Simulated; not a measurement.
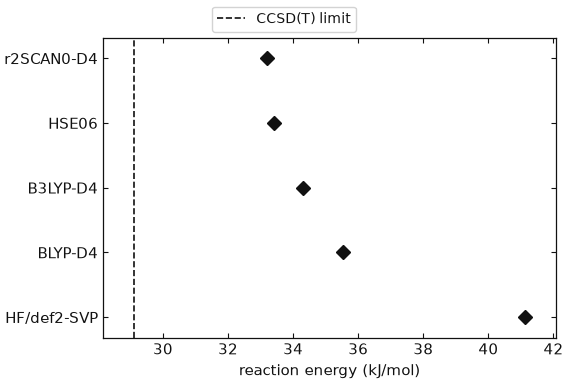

Electronic reaction energy of AlBH₃O₂F (B[O][Al]([OH])[F]) + BH₃O (BO) → B₂H₄O (BOB) + AlH₂O₂F ([OH][Al]([OH])[F]) (SMILES in brackets) at several levels (functionals in def2-TZVPP unless a basis is named), isolated molecules at PBE0-D4 triple-zeta geometries, minima by their frequencies, no zero-point or thermal terms. The line is frozen-core CCSD(T) at the basis limit (MP2 extrapolated from triple and quadruple zeta, plus CCSD(T) less MP2 in a smaller set). No dispersion term is added to HSE06. The distance of HF/def2-SVP to the limit includes basis error.

> Which level comes closest to the line (CCSD(T) limit), and which misses most?

Closest r2SCAN0-D4 (33.2 kJ/mol), against 29.1 kJ/mol; farthest HF/def2-SVP (41.1 kJ/mol).

> What do zero-point energy and temperature add?

Zero-point change −1.8 kJ/mol; at 298.15 K and 1 bar the CCSD(T) limit plus thermal terms gives an enthalpy of reaction of 26.3 and a free energy of 32.6 kJ/mol (harmonic PBE0-D4 modes, ideal gas).

Caveats: one conformer of each flexible molecule.
